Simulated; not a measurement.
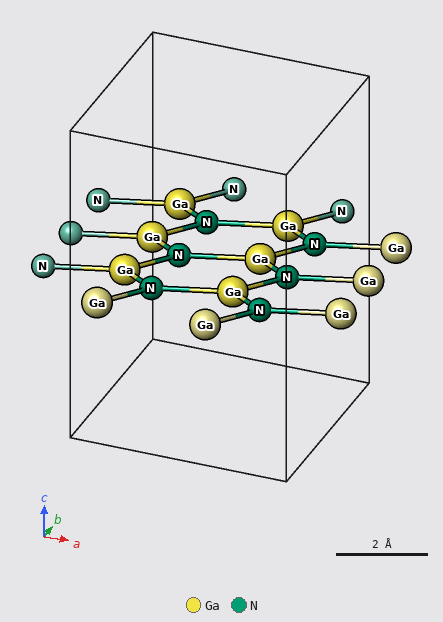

The structure as given in the input (ball-and-stick view of the 2 × 3 repeat of the cell, with the vacuum cut short, seen slightly off an axis; neighbours outside the cell are drawn fainter).

Run report: GaN, single-point calculation (part 1 of 2)

System: GaN (slab, 2 atoms in the cell).
Method: DFT, HSE06, plane waves, PAW, no spin polarisation (unnamed code).

The geometry comes from this level: r2SCAN.

What the program printed
```
Warning: output.stress: scf.convergence.dr2_threshold = 1e-7 eV (the SCF's general default) is looser than the 2e-10 eV advised for a printed stress (1e-10 eV for each atom of the cell: 2). What an SCF threshold leaves in a stress goes as its square root, and in the free energy as the threshold itself, and one threshold admits the most on a small cell: of the crystals measured, under no hybrid functional and no lock of the moments, on runs that ended without the residual-converged pass, on stresses that held no estimate of that error, the worst erred by over 100 MPa in a component at 1e-7 eV an atom and by under 5 at 1e-10. Set scf.convergence.dr2_threshold to 2e-10 eV or tighter. The threshold is an SCF's pass mark: one that does not reach it within its budget of iterations ends unconverged, or closes short of it on a stop that the run arms, and scf.convergence.dr2_threshold's page says what that costs each kind of run
Warning: output.stress: scf.exx.energy_threshold = 1e-6 eV is looser than the 2e-8 eV advised for a stress under a hybrid functional (1e-8 eV for each atom of the cell: 2). Every SCF of the exchange loop can meet its threshold on dr2 while the loop round them stops early: no threshold on dr2 bounds what that leaves in the stress. Set scf.exx.energy_threshold to 2e-8 eV or tighter. The threshold is the loop's pass mark: a loop that does not reach it within its budget of cycles ends unconverged, and scf.exx.energy_threshold's page has the law
scf.n_extra_bands = 4 over 9 filled bands (N_el = 18.0): the run solves 13 bands
Engine: dft, aarch64-unknown-linux-gnu
Pseudopotentials: kind: paw
Pseudopotential: Ga, paw, valence charge 13, recommended cutoff 420 eV (normal), Ga.paw
Pseudopotential: N, paw, valence charge 5, recommended cutoff 420 eV (normal), N.paw
Functional definition: HSE06
  parameter a = 0.25
  parameter omega = 0.11/bohr
  exchange = pbe_x - a*pbe_x_sr(omega) + a*exact_x_sr(omega)
  correlation = pbe_c
davidson cushion auto → on  (no smearing: the cushion is to keep the highest requested band from converging to the state above it; pin scf.eigensolver.cushion to override)
Crystal: 2 atoms, lattice volume = 215.524 Å³
Basis set: ecut = 420 eV, 4259 PW (Γ), exchange–correlation on 48×48×360 points (8 copies of the dense FFT grid, shifted against one another)
Bands: 13, of which v1, the nominal top of the filled ones, is band 9 counted from 1 (8 counted from 0)
Symmetry: 12 space group operations
Space group: P-6m2 (ITA 187), of the structure as read, at distance tolerance 6.0e-5 Å
k-points: 7 of 36 (time reversal used)
Non-local potential: Ga, projectors of the file, l = 0: 2, l = 1: 2, l = 2: 3, l = 3: 1
Non-local potential: N, projectors of the file, l = 0: 2, l = 1: 2, l = 2: 1
PAW form: soft (Blöchl's): semilocal exchange-correlation on the pseudo side does not see the compensation charge
PAW frozen core: Ga, regenerated for the run's functional, and the local potential with it (the file was generated under x = pbe(κ = 0.804, μ = 0.2195149727645171), c = pbe(β = 0.06672455060314922))
PAW frozen core: N, regenerated for the run's functional, and the local potential with it (the file was generated under x = pbe(κ = 0.804, μ = 0.2195149727645171), c = pbe(β = 0.06672455060314922))
PAW one-centre angular grid: Ga, 590 points (default); XC on 64 Gauss nodes
PAW one-centre angular grid: N, 110 points (default); XC on 64 Gauss nodes
Initial density: superposition of atomic densities (neutral atoms: chi_scale 0, normalization atom), corrected by the library's trained network
Initial wavefunctions: pseudopotential atomic-orbital guess
Functional: x = pbe(κ = 0.804, μ = 0.2195149727645171), c = pbe(β = 0.06672455060314922), warm-up for x = pbe(κ = 0.804, μ = 0.2195149727645171) + 0.25 (exact − pbe) at short range (hse, ω = 0.20786987370883472 Å⁻¹), c = pbe(β = 0.06672455060314922); HSE06 as pw.x's `hse` composes it (authors' and Libxc's form: `xc: wpbeh`)
SCF iter   1: F=—  HF=-4167.194651 eV  |F-HF|=—  |Δ(HF+E_count)|=         —  Δρ=1.76e-3  dr2=5.01e-3  ethr=1.77e-3  ⟨swp⟩=15.7  Hψ=606  notcnv=0
preconditioner: auto → none  [insulator: Δε(μ)=2.258 eV  Ē_g=16.044 eV  n_scr=14 (ndim 8)  ℏωp=10.7 eV  f_vac=0.824]
SCF iter   2: F=—  HF=-4167.195682 eV  |F-HF|=—  |Δ(HF+E_count)|=   1.03e-3  Δρ=8.93e-4  dr2=1.54e-3  ethr=2.78e-5  ⟨swp⟩=4.9  Hψ=301  notcnv=0  defer=7
SCF iter   3: F=-4167.195942 eV  HF=-4167.195769 eV  |F-HF|=1.73e-4  |Δ(HF+E_count)|=   8.65e-5  Δρ=4.27e-4  dr2=2.10e-4  ethr=8.58e-6  ⟨swp⟩=4.4  Hψ=275  notcnv=0  defer=1
SCF 1 stopped early in 3 iterations: F = -4167.195942 eV  dr2 = 2.10e-4
  greatest PAW one-centre occupation: 0.996 electrons in one spin orbital (limit 2), on the Ga atom at site 0 (counted from 0), in its partial waves of l = 2
Initial density: handed on by an earlier stage of this run
Initial wavefunctions: those handed on with the density
Functional: x = pbe(κ = 0.804, μ = 0.2195149727645171) + 0.25 (exact − pbe) at short range (hse, ω = 0.20786987370883472 Å⁻¹), c = pbe(β = 0.06672455060314922); HSE06 as pw.x's `hse` composes it (authors' and Libxc's form: `xc: wpbeh`)
Exchange kernel: α = 0.2500, screened, ω = 0.2079 Å⁻¹, Wigner–Seitz truncation, v(0) = 1044.4378 eV·Å³, q-mesh 6×6×1, nearest image of the exchange supercell L = 19.08 Å, pair-density grid 15×15×120, without the augmentation charges, whose exchange is taken in its separable form by FFT convolution over the k-point mesh (sized by the pseudopotential files, 20×20×180 at the most)
Frozen-core exchange: fock
SCF iter   1: F=—  HF=-4167.610282 eV  |F-HF|=—  |Δ(HF+E_count)|=         —  Δρ=5.98e-3  dr2=3.77e-2  ethr=1.17e-5  ⟨swp⟩=12.6  Hψ=573  notcnv=0
preconditioner: auto → none  [insulator: Δε(μ)=3.573 eV  Ē_g=18.894 eV  n_scr=14 (ndim 8)  ℏωp=10.7 eV  f_vac=0.823]
SCF iter   2: F=—  HF=-4167.593095 eV  |F-HF|=—  |Δ(HF+E_count)|=   1.72e-2  Δρ=1.51e-3  dr2=2.94e-3  ethr=1.17e-5  ⟨swp⟩=4.7  Hψ=387  notcnv=0
SCF iter   3: F=—  HF=-4167.601254 eV  |F-HF|=—  |Δ(HF+E_count)|=   8.16e-3  Δρ=1.39e-3  dr2=2.03e-3  ethr=1.11e-5  ⟨swp⟩=4.0  Hψ=343  notcnv=0
SCF iter   4: F=—  HF=-4167.600887 eV  |F-HF|=—  |Δ(HF+E_count)|=   3.67e-4  Δρ=5.14e-4  dr2=3.03e-4  ethr=1.08e-5  ⟨swp⟩=3.0  Hψ=229  notcnv=0
SCF iter   5: F=—  HF=-4167.600908 eV  |F-HF|=—  |Δ(HF+E_count)|=   2.13e-5  Δρ=1.86e-4  dr2=1.10e-4  ethr=1.16e-6  ⟨swp⟩=5.1  Hψ=319  notcnv=0  defer=4
SCF iter   6: F=—  HF=-4167.601072 eV  |F-HF|=—  |Δ(HF+E_count)|=   1.64e-4  Δρ=1.28e-4  dr2=3.21e-5  ethr=4.72e-7  ⟨swp⟩=5.0  Hψ=349  notcnv=0  defer=7
iter 7 solved again at ethr=1.98e-9 eV; its pass at ethr=1.65e-7 eV (dr2=3.57e-7 eV) is discarded
SCF iter   7: F=-4167.601064 eV  HF=-4167.601061 eV  |F-HF|=3.15e-6  |Δ(HF+E_count)|=   1.12e-5  Δρ=1.48e-5  dr2=2.77e-6  ethr=1.98e-9  ⟨swp⟩=4.7  Hψ=586  notcnv=0  defer=5
SCF 2 stopped early in 7 iterations: F = -4167.601064 eV  dr2 = 2.77e-6
hybrid outer 1: dexx = +9.505e-3 eV, tail = 3.11e-5 eV
Exchange kernel: α = 0.2500, screened, ω = 0.2079 Å⁻¹, Wigner–Seitz truncation, v(0) = 1044.4378 eV·Å³, q-mesh 6×6×1, nearest image of the exchange supercell L = 19.08 Å, pair-density grid 15×15×120, without the augmentation charges, whose exchange is taken in its separable form by FFT convolution over the k-point mesh (sized by the pseudopotential files, 20×20×180 at the most)
Frozen-core exchange: fock
SCF iter   1: F=—  HF=-4167.600802 eV  |F-HF|=—  |Δ(HF+E_count)|=         —  Δρ=3.57e-5  dr2=2.78e-6  ethr=8.63e-7  ⟨swp⟩=5.0  Hψ=262  notcnv=0
preconditioner: auto → none  [insulator: Δε(μ)=3.564 eV  Ē_g=18.592 eV  n_scr=14 (ndim 8)  ℏωp=10.7 eV  f_vac=0.825]
SCF iter   2: F=—  HF=-4167.600802 eV  |F-HF|=—  |Δ(HF+E_count)|=   2.41e-8  Δρ=8.07e-6  dr2=1.48e-7  ethr=1.45e-8  ⟨swp⟩=5.0  Hψ=357  notcnv=0  defer=2
SCF iter   3: F=—  HF=-4167.600802 eV  |F-HF|=—  |Δ(HF+E_count)|=   4.03e-7  Δρ=5.08e-6  dr2=4.93e-8  ethr=5.45e-10  ⟨swp⟩=5.1  Hψ=345  notcnv=0  defer=4
SCF iter   4: F=-4167.600802 eV  HF=-4167.600802 eV  |F-HF|=2.13e-9  |Δ(HF+E_count)|=   5.97e-9  Δρ=1.01e-6  dr2=1.90e-9  ethr=2.58e-10  ⟨swp⟩=5.6  Hψ=301  notcnv=0  defer=8
SCF 3 converged in 4 iterations: F = -4167.600802 eV  dr2 = 1.90e-9
  Residual-converged pass: ⟨swp⟩=3.9  Hψ=248  notcnv=0  max |occ|·‖R‖ = 2.4e-6 eV (tolerance 2.4e-6 eV)  dr2=2.00e-9  dr2_onsite=2.38e-9  max |Δocc| = 0.0e0
```

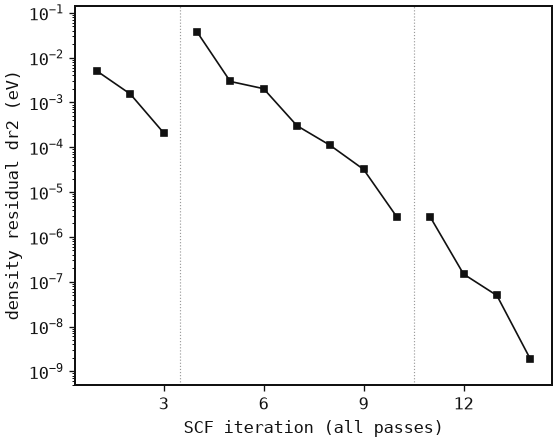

Convergence of the self-consistent field: density residual dr2 against the SCF iteration. The run starts with a semilocal functional; after that each stretch between dotted lines is one SCF of the hybrid functional between two exact rebuilds of the exchange operator by the outer loop. Early passes are stopped at a loose threshold. The passes take 3, 7 and 4 iterations.

```
hybrid outer 2: dexx = +4.354e-7 eV, tail = 2.15e-8 eV, Δε = 6.16e-3 eV (about 1.96e-4 eV left of the loop's levels)
NSCF: frozen V_eff on 3 k-points
WARN: The output density's exchange-correlation potential varies sharply where the density is thin. Do not read a vacuum level from v_tot or v_xc, or from such a field of the output density. On a cell that repeats whose density bears no net charge and no dipole along the vacuum's axis use v_es (v_loc + v_h of the components); under efield.dipole_correction with no amplitude use v_es + v_field, which holds any external_charges[].barrier, or the levels of the report's work_function block, which leave it out; under a non-zero efield.amplitude the vacuum is tilted and has no level; on a cell that repeats and bears such a dipole with no correction it is tilted too, and efield.dipole_correction with no amplitude gives each side of its ramp a level where efield: is served; in a cell that repeats whose density bears a net charge (total_charge, or a fill off its count) it is curved and has none; of a slab under crystal.periodic whose density bears no net charge use v_es, which has a level on each side, short of where the two are joined; of another it falls or rises all the way out and has none; of a slab beside external_charges read slab_vacuum_level instead, which it has where they leave it neutral. The grid or the basis barely resolves most such structure, and the values can differ between equally converged runs; as a rule a tighter scf.convergence.dr2_threshold does not remove it. Where the density itself ripples (under the LDA too) a higher basis.ecutwfc lessens it. The files hold the spikes' plane waves up to the density's cutoff. Files: v_tot_of_output_density and the like, and their columns of v_z.tsv (output.write_potential); v_xc_of_output_density and the like, and their columns of v_comp_z.tsv (output.write_potential_components). Measured: with its Gaussian average of σ = 0.25 Å subtracted twice, the exchange-correlation potential is over 0.1 eV at 48 of the grid points where the equally averaged density (valence and model cores) is under 1e-3 e/Å³, and 0.184 eV at the most among them, at an averaged density of 1.3e-7 e/Å³. The input density's (outcome.potential() and, of a run that writes arrays, v_tot and v_xc) is over 0.1 eV, so measured, at 78 points of its own thin density, 0.240 eV at the most. See output.write_potential in the manual, Limitations
hybrid SCF converged: 2 outer / 11 inner (+3 warm-up), last move |dexx| = 4.35e-7 eV, tail = 2.15e-8 eV
Stability not checked: this state was not tested for a lower state beside it, because the functional holds exact exchange (a hybrid, or Hartree-Fock), whose exchange loop this test does not read (fock_operator; see scf.lower_state_search)
Free energy (F): -4167.600802 eV
Frozen-core exchange: fock
Harris-Foulkes:  -4167.600802 eV  (|F-HF|=2.13e-9)
Internal energy: -4167.600802 eV  (E = F + TS)
E sigma→0 (E₀):  -4167.600802 eV
Fermi energy:    -5.992722 eV
--- Per-component energies (eV) ---
  E_band       = -306.152306
  E_kinetic    = 245.157076
  E_local      = -20834.186983  (includes V_loc(G=0)·N_el)
  E_nonlocal   = 473.405274
  E_hartree    = 10211.851787
  E_xc         = -102.985405
  E_vxc        = -106.174952  (∫ρ·V_xc dr)
  E_exx        = -61.738161  (= α·E_x^exact, valence–valence)
  E_paw        = -2083.770435  (= ΣΔE_a)
  E_vpaw       = -384.578941  (= ΣTr[D̂ρ^β])
  E_aug_tail   = -0.000062  (compensation charges beyond the density's cutoff)
  E_ewald      = 7984.576001
  E_core_change = 0.090099  (= ΣΔE_core)
  E_smearing   = -0.000000  (= −TS)
  E_closure    = 0.000006  (closes the sum)
  Σ components = -4167.600802   (vs F -4167.600802, Δ=0.00e0)
--- Forces (eV/Å), atoms counted from 1 ---
  atom   1  Ga     0.00000000     0.00000000     0.00000000
  atom   2  N     -0.00000000    -0.00000000    -0.00000000
  max |Σ_I F_I| component: 2.59e-16 eV/Å
--- 2D stress c σ (N/m, compression-positive) ---
        0.118334       0.000000       0.000000
        0.000000       0.118334       0.000000
        0.000000       0.000000       0.000000
  P = ½ c Tr σ = 0.1183 N/m
--- Band table (eV; the first three rows and the last of 7) ---
  k-point 0: bands = ["-23.0439", "-21.4646", "-21.4646", "-21.2286", "-21.2286", "-20.1991", "-8.8172", "-6.1839", "-6.1839", "-2.4268", "-0.3336", "0.0531", "0.6263"]
```

Cost: the HSE06 single point behind this (2 atoms in its input) needed 77 s (wall time) on 4 threads of Arm Neoverse N1, with a peak memory of 1.2 GiB. Command: `dft run input.yaml --threads 4 --pin off --max-ram 5529MiB --backend cpu --events-out ev --progress --plain --runs-dir out`. The host was shared, and the unnamed code was a development build.
